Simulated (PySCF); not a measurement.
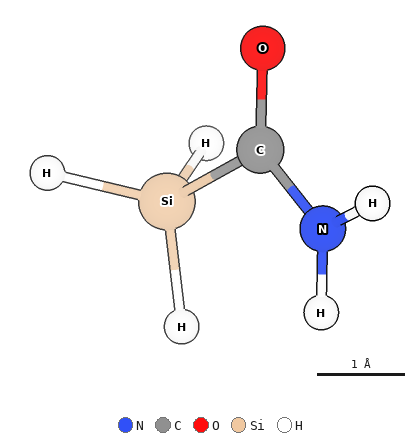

The structure (ball-and-stick view, seen at a tilt).

# NMR shielding calculation of CH5NOSi

The run: NMR shielding calculation of CH5NOSi. Method and program: GIAO revPBE/pcSseg-1 NMR shielding, non-relativistic, gas phase (PySCF 2.14.0).

The geometry comes from this level: GFN2-xTB. It belongs to a series of runs on one base structure; here: revPBE/pcSseg-1; level_shift 0.3. Figures and captions count atoms from 1; the log counts them from 0 in places.

What the program printed
```
final grid: 72200 points
cycle   1  E = -460.2617565574  dE =  4.852e-01  |g| = 9.436e-01  |ddm| = 2.597e+00
cycle   2  E = -460.0338053779  dE =  2.280e-01  |g| = 1.536e+00  |ddm| = 1.697e+00
cycle   3  E = -460.3866320353  dE = -3.528e-01  |g| = 5.528e-01  |ddm| = 5.476e-01
cycle   4  E = -460.4431262518  dE = -5.649e-02  |g| = 1.736e-01  |ddm| = 3.368e-01
cycle   5  E = -460.4503412095  dE = -7.215e-03  |g| = 3.360e-02  |ddm| = 1.433e-01
cycle   6  E = -460.4507732457  dE = -4.320e-04  |g| = 1.045e-02  |ddm| = 4.397e-02
cycle   7  E = -460.4508329721  dE = -5.973e-05  |g| = 5.059e-03  |ddm| = 2.184e-02
cycle   8  E = -460.4508435192  dE = -1.055e-05  |g| = 1.392e-03  |ddm| = 1.041e-02
cycle   9  E = -460.4508452830  dE = -1.764e-06  |g| = 8.112e-04  |ddm| = 5.306e-03
cycle  10  E = -460.4508457613  dE = -4.783e-07  |g| = 5.519e-04  |ddm| = 2.671e-03
cycle  11  E = -460.4508459242  dE = -1.628e-07  |g| = 3.239e-04  |ddm| = 1.421e-03
cycle  12  E = -460.4508459760  dE = -5.186e-08  |g| = 2.014e-04  |ddm| = 7.743e-04
cycle  13  E = -460.4508459940  dE = -1.793e-08  |g| = 1.117e-04  |ddm| = 4.310e-04
cycle  14  E = -460.4508459993  dE = -5.366e-09  |g| = 7.339e-05  |ddm| = 2.431e-04
cycle  15  E = -460.4508460013  dE = -2.016e-09  |g| = 4.547e-05  |ddm| = 1.386e-04
cycle  16  E = -460.4508460021  dE = -7.267e-10  |g| = 2.665e-05  |ddm| = 7.983e-05
level shift removed, Fock matrix diagonalised once more
converged SCF energy = -460.4508460021

GIAO shielding tensors (ppm)
atom      isotropic    diamagn.    paramagn.     s11        s22        s33       span
  0 N      126.679     321.317    -194.639     12.484    139.205    228.347    215.863
  1 C       12.700     249.144    -236.444    -70.422     15.937     92.585    163.006
  2 O     -164.068     399.808    -563.877   -548.627   -236.448    292.870    841.497
  3 Si     438.210     880.520    -442.311    420.470    430.432    463.727     43.258
  4 H       26.393      32.950      -6.557     22.484     25.209     31.486      9.002
  5 H       26.724      31.012      -4.288     21.141     24.962     34.069     12.928
  6 H       27.693      29.839      -2.146     24.153     26.783     32.144      7.991
  7 H       27.835      28.966      -1.130     25.260     26.030     32.215      6.955
  8 H       27.838      28.968      -1.130     25.262     26.033     32.218      6.957
```

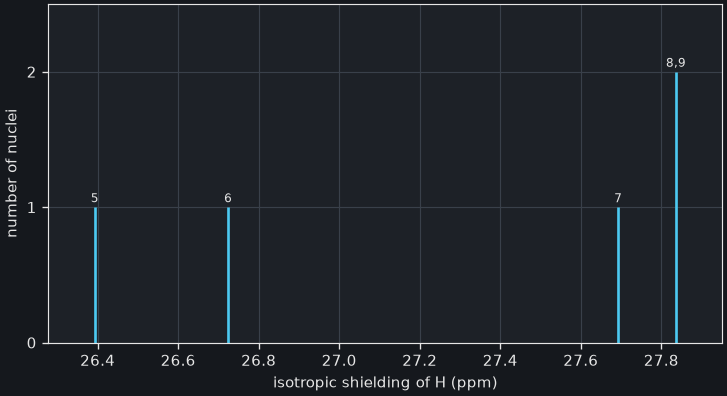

Isotropic shieldings of the hydrogen nuclei in this fixed geometry, labelled by atom number; shielding grows to the right, so chemical shift grows to the left. The least shielded is H5 (26.4 ppm), the most shielded H9 (27.8 ppm).

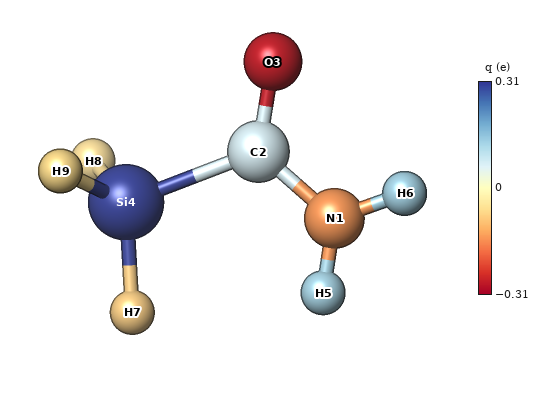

Hirshfeld charges, as the colour of each atom (ball-and-stick view, seen at a tilt; atoms are numbered from 1 in the order of the input). By element: N −0.14, C +0.07, O −0.27, Si +0.30 and H −0.08 to +0.13 e.

This output came from the following input.

Input file
```
{"job": {"kind": "nmr", "xc": "revPBE", "basis": "pcSseg-1", "pop": true, "scf": {"level_shift": 0.3}}, "charge": 0, "multiplicity": 1}
N     -1.450137    -0.256690    -0.431055
C     -0.549194     0.051981     0.529780
O     -0.894999     0.258457     1.677691
Si     1.303310     0.157224     0.035544
H     -1.174021    -0.428266    -1.380706
H     -2.429773    -0.317357    -0.194079
H      1.405598    -0.138013    -1.399599
H      2.035012    -0.832521     0.819264
H      1.767765     1.511179     0.317980
```

The first line tells a small driver script what to run in PySCF; the rest is the geometry in Å.

Command:
```bash
OMP_NUM_THREADS=1 python <driver script> task.json out
```

Key numbers

| quantity | value |
| --- | --- |
| outcome | converged |
| total energy | −460.450846 hartree |
| HOMO | −5.44 eV |
| LUMO | −1.02 eV |
| dipole moment | 3.36 D |
| isotropic shielding, N | 126.7 ppm |
| isotropic shielding, C | 12.7 ppm |
| isotropic shielding, O | −164.1 ppm |
| isotropic shielding, Si | 438.2 ppm |
| isotropic shielding, H | 26.4 to 27.8 ppm |
| hardware | 1 CPU thread, shared host |
| wall time | 33 s |
| peak memory | 0.4 GiB |

Remarks

Settings chosen away from the usual ones: revPBE/pcSseg-1; level_shift 0.3.

Hardware used: one thread of Intel Xeon at 2.5 GHz. The machine was shared with other jobs.
